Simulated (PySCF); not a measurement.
## Run report: C2H7PSi2, excited-state calculation

- system: C2H7PSi2, SMILES C#C[SiH2][SiH2]P
- method: TDDFT PBE0/def2-SVPD, vertical, gas phase, core orbitals frozen in the response (PySCF 2.14.0)

The geometry comes from this level: GFN2-xTB.

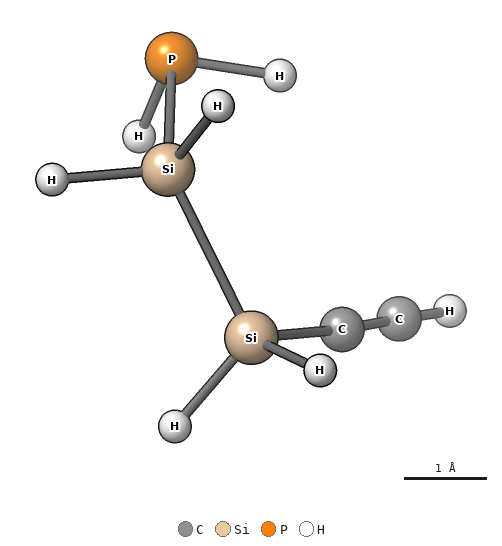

*The input geometry (ball-and-stick view, seen at a tilt).*

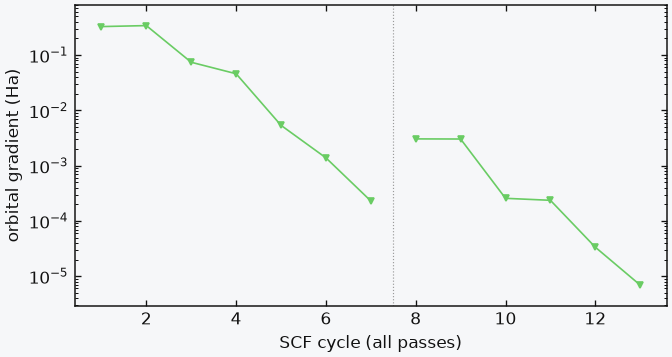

*Convergence of the self-consistent field: orbital gradient against the SCF cycle. The dotted line marks the change from a coarse to the final integration grid.*

The first 7 cycles use a coarse grid, the final grid takes over at cycle 8, and the field converges after 13 cycles in all.

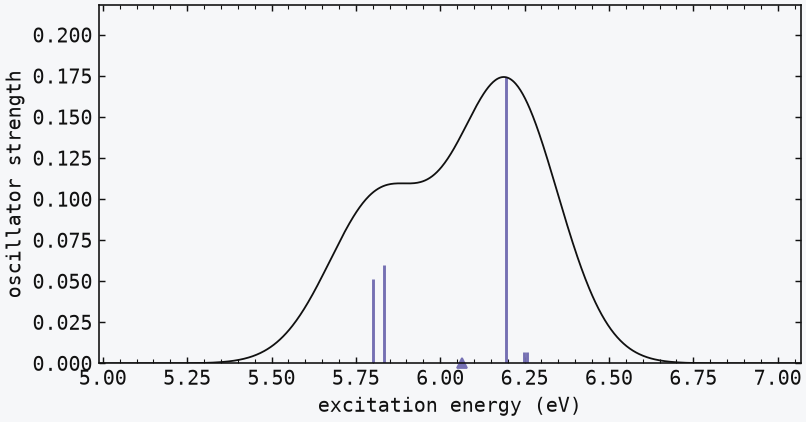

*Computed excitations as sticks (degenerate states added up, dark ones marked on the axis), with a Gaussian envelope of 0.35 eV full width at half maximum, scaled to the tallest.*

Of the 6 states the lowest lies at 5.80 eV (f = 0.051); the strongest line is at 6.20 eV, or 200 nm (f = 0.174).

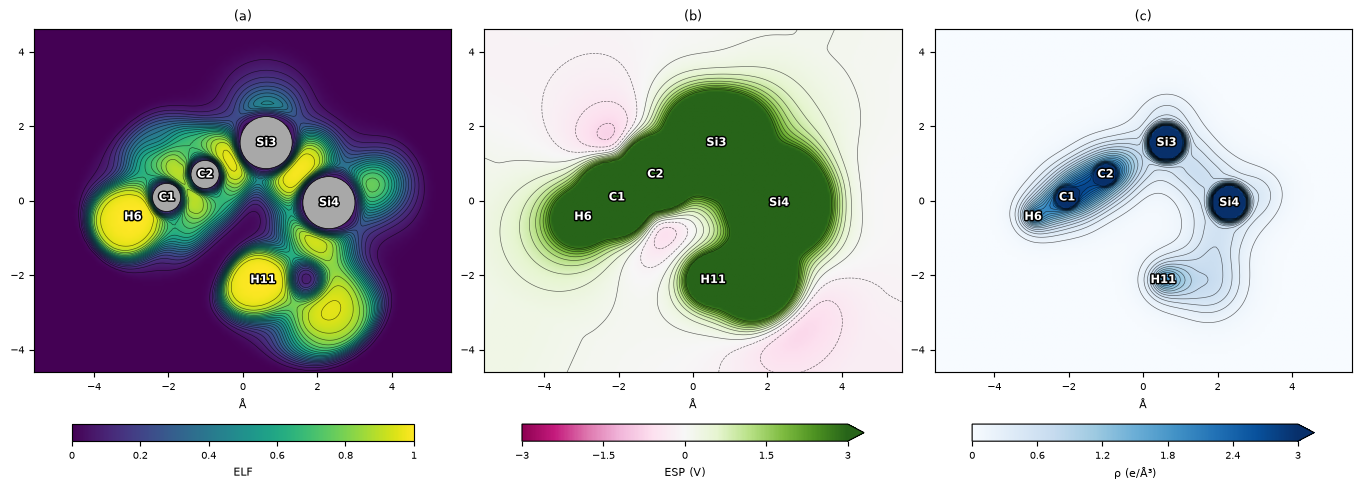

*(a) electron localisation function; (b) molecular electrostatic potential; (c) electron density on the plane of atoms C2, Si3 and Si4. Grey discs, where drawn, cover atomic cores.*

Atoms in the plane: C, Si and H. C–C (1.20 Å): ρ at the midpoint is about 2.7 e/Å³; the ELF peaks at about 0.85 between the atoms (a double or triple bond).

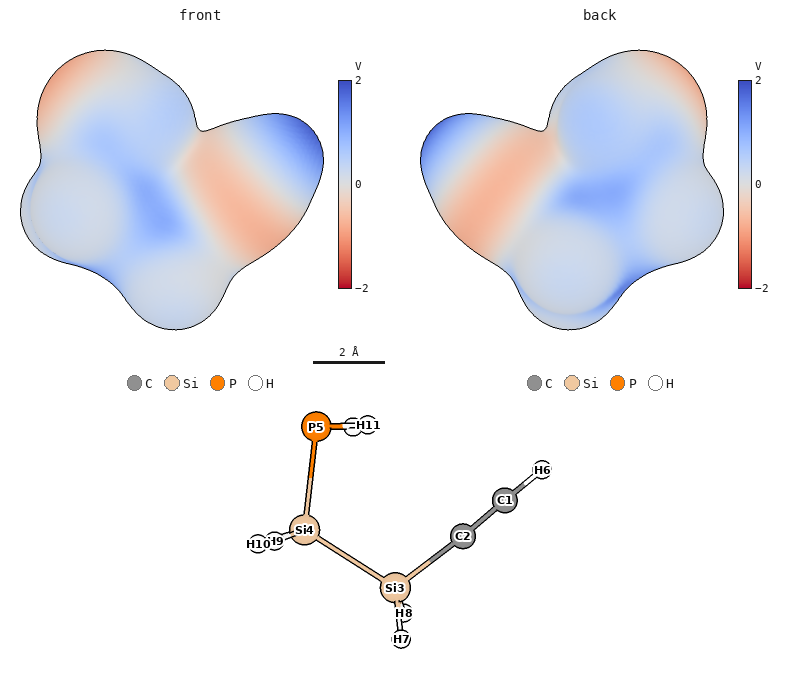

*The molecular electrostatic potential painted on the density surface at 0.002 e/bohr³, seen face on and from behind; red is negative and blue positive. The bare structure is drawn below in the same view.*

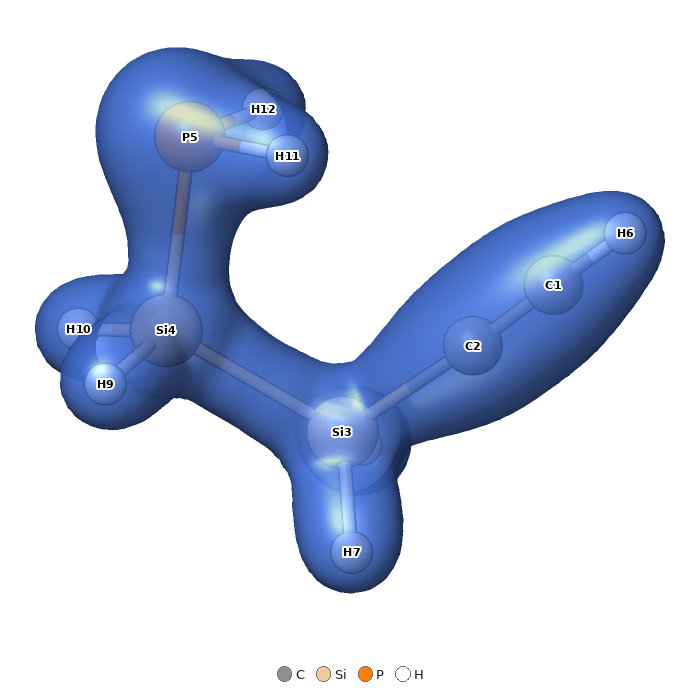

*Isosurface of the electron density at 0.4 e/Å³ (blue), seen at a tilt.*

At this value the surface is in one piece. On the grid the lowest density along these lines, outside the cores, is 2.7 e/Å³ (C–C, 1.20 Å), 0.75 e/Å³ (C–Si, 1.85 Å), 0.62 e/Å³ (Si–P, 2.24 Å) and 0.63 e/Å³ (Si–Si, 2.33 Å).

The input and output of the run follow.

The input:
```
{"job": {"kind": "uv", "xc": "PBE0", "basis": "def2-SVPD", "nstates": 6, "ntriplets": 2}, "charge": 0, "multiplicity": 1}
C      2.457314     1.086272    -0.196865
C      1.774706     0.099221    -0.112905
Si     0.638268    -1.356359     0.025300
Si    -1.535340    -0.579799     0.364709
P     -1.884133     1.567590    -0.166039
H      3.070853     1.938829    -0.268116
H      1.149060    -2.170911     1.135826
H      0.806799    -2.120716    -1.219150
H     -1.956932    -0.684833     1.768838
H     -2.527033    -1.322634    -0.427202
H     -0.746565     2.040202     0.460066
H     -1.245799     1.502454    -1.390488
```

The first line tells a small driver script what to run in PySCF; the rest is the geometry in Å.

Launch command:
```bash
OMP_NUM_THREADS=1 python <driver script> task.json out
```

What the program printed:
```
coarse grid: 11384 points
cycle   1  E = -999.7246966253  dE =  1.789e-01  |g| = 3.285e-01  |ddm| = 6.579e+00
cycle   2  E = -999.7201331740  dE =  4.563e-03  |g| = 3.422e-01  |ddm| = 1.675e+00
cycle   3  E = -999.7547125742  dE = -3.458e-02  |g| = 7.427e-02  |ddm| = 5.910e-01
cycle   4  E = -999.7555796556  dE = -8.671e-04  |g| = 4.603e-02  |ddm| = 1.342e-01
cycle   5  E = -999.7561515178  dE = -5.719e-04  |g| = 5.370e-03  |ddm| = 6.118e-02
cycle   6  E = -999.7561624990  dE = -1.098e-05  |g| = 1.386e-03  |ddm| = 1.731e-02
cycle   7  E = -999.7561632631  dE = -7.642e-07  |g| = 2.301e-04  |ddm| = 3.513e-03
final grid: 95800 points
cycle   8  E = -999.8772205132  dE = -1.490e-05  |g| = 3.051e-03  |ddm| = 9.918e-02
cycle   9  E = -999.8772205495  dE = -3.635e-08  |g| = 3.036e-03  |ddm| = 1.230e-02
cycle  10  E = -999.8772235747  dE = -3.025e-06  |g| = 2.567e-04  |ddm| = 5.780e-03
cycle  11  E = -999.8772235783  dE = -3.624e-09  |g| = 2.363e-04  |ddm| = 6.828e-04
cycle  12  E = -999.8772235928  dE = -1.451e-08  |g| = 3.353e-05  |ddm| = 2.922e-04
cycle  13  E = -999.8772235932  dE = -3.674e-10  |g| = 6.916e-06  |ddm| = 7.557e-05
converged SCF energy = -999.8772235932

Static polarisability (au): isotropic 106.313, principal 81.390 117.330 120.219

Singlet excitations
state   eV       nm        f      main configurations
  1   5.8002    213.8   0.05122   H->L 0.56, H->L+1 0.36
  2   5.8348    212.5   0.06013   H->L+1 0.50, H->L 0.35
  3   6.0638    204.5   0.00178   H-1->L+1 0.42, H-2->L+2 0.17, H-2->L 0.13
  4   6.1955    200.1   0.17438   H->L+2 0.86
  5   6.2471    198.5   0.00714   H-1->L+1 0.23, H-2->L+1 0.17, H-2->L 0.14
  6   6.2563    198.2   0.00673   H-1->L 0.24, H-2->L+2 0.18, H-2->L+1 0.13

Triplet excitations (Tamm-Dancoff, eV): 4.8985 4.9715
```

Summary:

| quantity | value |
| --- | --- |
| outcome | converged |
| total energy | −999.877224 hartree |
| HOMO | −7.37 eV |
| LUMO | −0.60 eV |
| dipole moment | 0.65 D |
| mean polarisability | 106.31 a.u. |
| lowest singlet excitation | 5.80 eV |
| hardware | 1 CPU thread, shared host |
| wall time | 16 s |
| peak memory | 0.71 GiB |

Hardware: one thread of Arm Neoverse V2. The machine was shared with other jobs.
